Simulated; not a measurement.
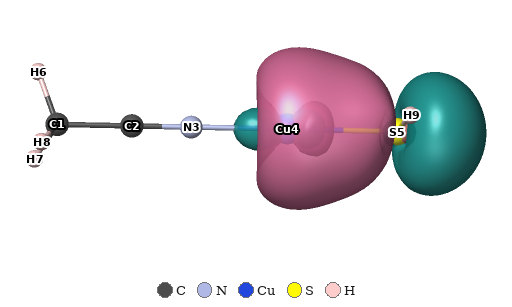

*C₂H₄CuNS (SMILES CC#[N+][Cu-][SH]). The HOMO−1 at ±0.1 Å⁻³ᐟ² (teal and pink are the two phases), seen from one side.*

Geometry: PBE0-D4/def2-TZVP.

Computed with RKS PBE0-D4/def2-TZVPP.

Input

```
crystal:
  periodic: [false, false, false]
  atoms:
    - {symbol: C, position_ang: [1.355072, -1.757618, 0.602420]}
    - {symbol: C, position_ang: [0.468353, -0.704154, 0.170792]}
    - {symbol: N, position_ang: [-0.237118, 0.131714, -0.172573]}
    - {symbol: Cu, position_ang: [-1.383387, 1.479529, -0.728634]}
    - {symbol: S, position_ang: [-2.724876, 2.986941, -1.403997]}
    - {symbol: H, position_ang: [0.940798, -2.254395, 1.481419]}
    - {symbol: H, position_ang: [1.475866, -2.489328, -0.198221]}
    - {symbol: H, position_ang: [2.331298, -1.339954, 0.854300]}
    - {symbol: H, position_ang: [-2.226006, 3.947244, -0.605506]}
basis:
  gaussian: {orbitals: def2-TZVPP}
hamiltonian: {xc: pbe0, dispersion: d4}
output: {orbitals: {seedname: orbitals}}
```

Launched as:

```sh
dft run in.yaml --threads 4 --pin off --events-out ev --progress --plain --max-ram 10444MiB
```

Q: What is the character of this orbital?

A: Its weight (Hirshfeld) is mainly on Cu4 (about 50 %) and S5 (about 45 %). Its energy is −6.32 eV.

Cost: the PBE0-D4/def2-TZVPP single point behind this (9 atoms in its input) took 1.8 s of wall time on 4 threads of AMD EPYC 9R45. The host was shared, so the time is rough. The program was a development build.
